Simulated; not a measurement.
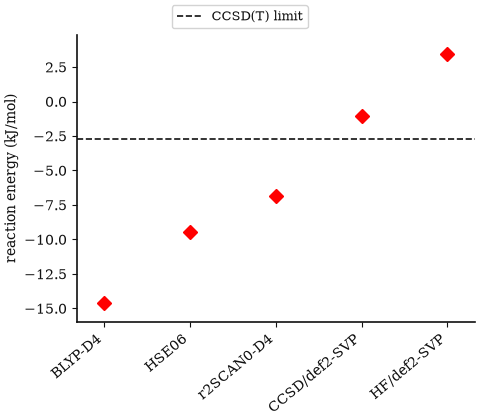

Electronic reaction energy of AlH₂S₂Cl ([SH][Al]([SH])[Cl]) + CH₃FSi (C[Si]F) [singlet] → CH₄AlClS ([CH3][Al]([SH])[Cl]) + SiHSF (F[Si]S) [singlet] (SMILES in brackets) at several levels (functionals in def2-TZVPP unless a basis is named), isolated molecules at PBE0-D4 triple-zeta geometries, minima by their frequencies, no zero-point or thermal terms. The line is frozen-core CCSD(T) at the basis limit (MP2 extrapolated from triple and quadruple zeta, plus CCSD(T) less MP2 in a smaller set). No dispersion term is added to HSE06. The distance of CCSD/def2-SVP and HF/def2-SVP to the limit includes basis error.

Question: What range do the values span, the line included?

Answer: From −14.6 kJ/mol (BLYP-D4) to 3.4 kJ/mol (HF/def2-SVP).

Question: What do zero-point energy and temperature add?

Answer: Zero-point change 1.5 kJ/mol; at 298.15 K and 1 bar the CCSD(T) limit plus thermal terms gives an enthalpy of reaction of −1.8 and a free energy of −3.6 kJ/mol (harmonic PBE0-D4 modes, ideal gas).
